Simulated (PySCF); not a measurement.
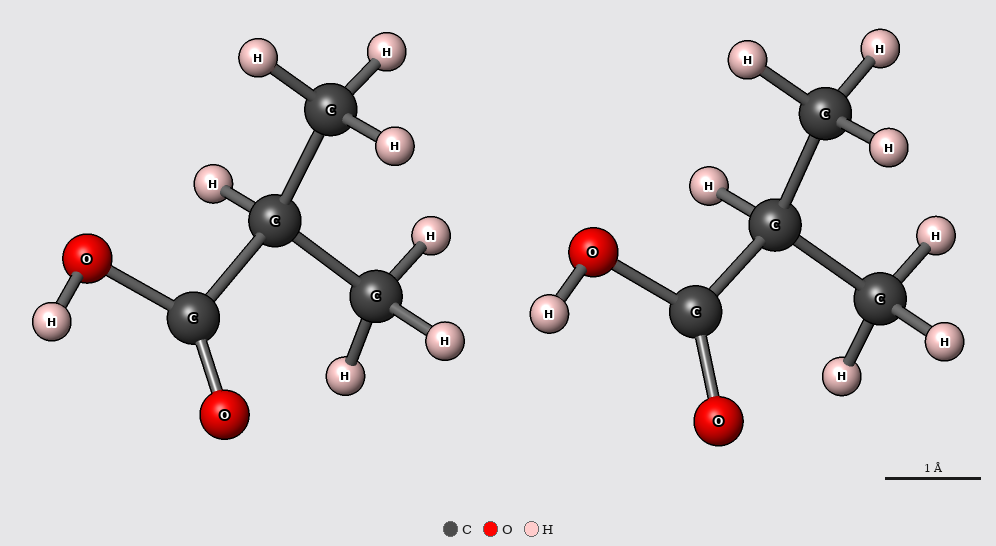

Two geometries of C₄H₈O₂, drawn at one scale. One is the start of a relaxation, the other its converged end. A ball-and-stick model, seen at a tilt.

All numbers below come from PBE0-D3(BJ)/def2-SVP geometry optimisation, gas phase (PySCF). 

Which one is relaxed?

Answer. The right one is the relaxed one. The start comes from MMFF94s. Its atoms were then displaced at random by about 0.03 Å. The atom that moves furthest after the best rigid fit is an O atom (0.16 Å). Largest moves by element: O 0.16 Å, H 0.13 Å, C 0.10 Å. Near-neighbour distances that change, for instance: C–C 1.622 → 1.512 Å, C–O 1.119 → 1.203 Å, C–H 1.023 → 1.100 Å, C–C 1.471 → 1.519 Å. Among the angles between lasting bonds that change: H–C–H 100.0° → 108.5°, C–C–H 119.0° → 110.7°, C–O–H 98.4° → 106.3°. Over 14 geometry steps the energy falls by 23.4 kcal/mol. The run took 83 s on 1 thread of Arm Neoverse V1 (shared host).
